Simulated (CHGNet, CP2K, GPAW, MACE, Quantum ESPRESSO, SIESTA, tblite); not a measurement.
## Σ5 (001) twist boundary in Ge (77 atoms): runs against a plane-wave reference

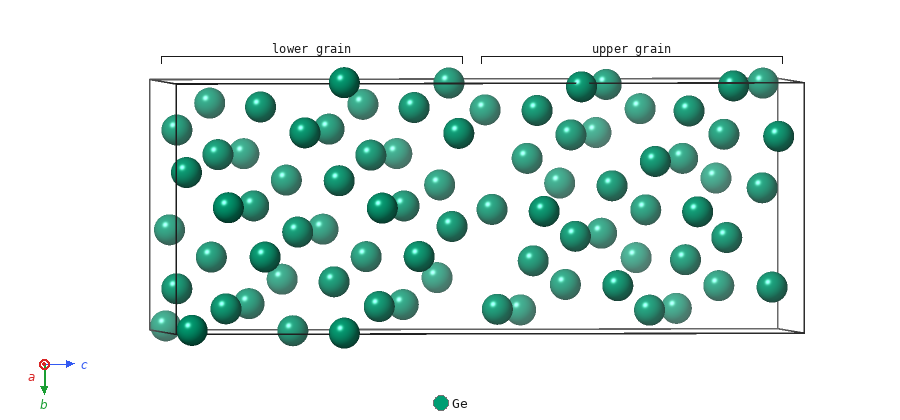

The cell (germanium teal). Some periodic images of atoms are drawn too.

The cell holds 77 atoms: 77 Ge. Its edges and angles: a = 8.946 Å, b = 8.946 Å, c = 22.565 Å, α = 90.0°, β = 90.0°, γ = 90.0°. It derives from Ge (diamond-structure). Diamond-structure Ge (a = 5.658 Å); two grains turned against each other by 36.87 deg about [001]; 1 x 1 coincidence cells, 2 lattice periods a grain, two boundaries a cell, upper grain shifted by [0.031, 0.71] of the boundary cell and opened by 0.2 Å, one atom of each pair nearer than 2.009 Å removed; minimised with a classical potential (one cell length free). Then every atom was moved at random, 0.02 Å r.m.s. a Cartesian component. Regions: lower grain, 40 atoms (40 Ge); upper grain, 37 atoms (37 Ge).

Geometry: as built.

The reference, a calculation:

| Property | Result |
| --- | --- |
| method | Kohn-Sham DFT, PBE, SSSP efficiency 1.3.0 pseudopotentials, plane waves (Quantum ESPRESSO 7.5); sssp-pbe-1.3.0-efficiency, cutoffs 45/360 Ry, Γ point |
| r.m.s. force component | 0.4065 eV/Å |
| longest force | 1.733 eV/Å |
| pressure | 5.283 GPa |
| time | 8.2 min on 4 MPI ranks of Arm Neoverse V1, shared host |
| CPU time | 33 min |

Runs, in no order:
A. GPAW PBE, LCAO dzp, h 0.16 Å: Kohn-Sham DFT, PBE, PAW, atomic orbitals (dzp)
B. SIESTA PBE, DZP, shift 0.01 Ry, mesh 300 Ry: Kohn-Sham DFT, PBE, PseudoDojo 0.4.1 norm-conserving pseudopotentials (converted to PSML), numerical atomic orbitals (DZP), diagonalisation
C. CP2K revPBE, PBE potentials, DZVP-UZH, 350/50 Ry, diagonalisation: Kohn-Sham DFT, revPBE, GTH-PBE pseudopotentials, Gaussian and plane waves, DZVP-MOLOPT (UZH set), diagonalisation
D. GPAW PBE, LCAO sz(dzp), h 0.2 Å: Kohn-Sham DFT, PBE, PAW, atomic orbitals (sz(dzp))

**Question.** Rank the runs by how far their forces lie from the reference's, least first.

C, A, B, D.

```
                                                                 run  Δ force, r.m.s. (meV/Å)  share of r.m.s. force (%)
C. CP2K revPBE, PBE potentials, DZVP-UZH, 350/50 Ry, diagonalisation                     18.4                       4.53
                                     A. GPAW PBE, LCAO dzp, h 0.16 Å                     61.0                       15.0
                      B. SIESTA PBE, DZP, shift 0.01 Ry, mesh 300 Ry                      111                       27.2
                                  D. GPAW PBE, LCAO sz(dzp), h 0.2 Å                      226                       55.5
```

The electronic-structure runs sample only Γ, in a cell whose shortest periodic width is 9 Å, which is coarse for a cell with partly filled levels.

[Logs are printed without paths, hosts, clocks, repeated set-up lines and the standing remarks that a program may print on its own settings, such as how far it seeks lower states.]

[Hosts, paths, dates, database ids (printed as entryN), source tags and the programs' standing remarks are cut or masked in the printed files.]
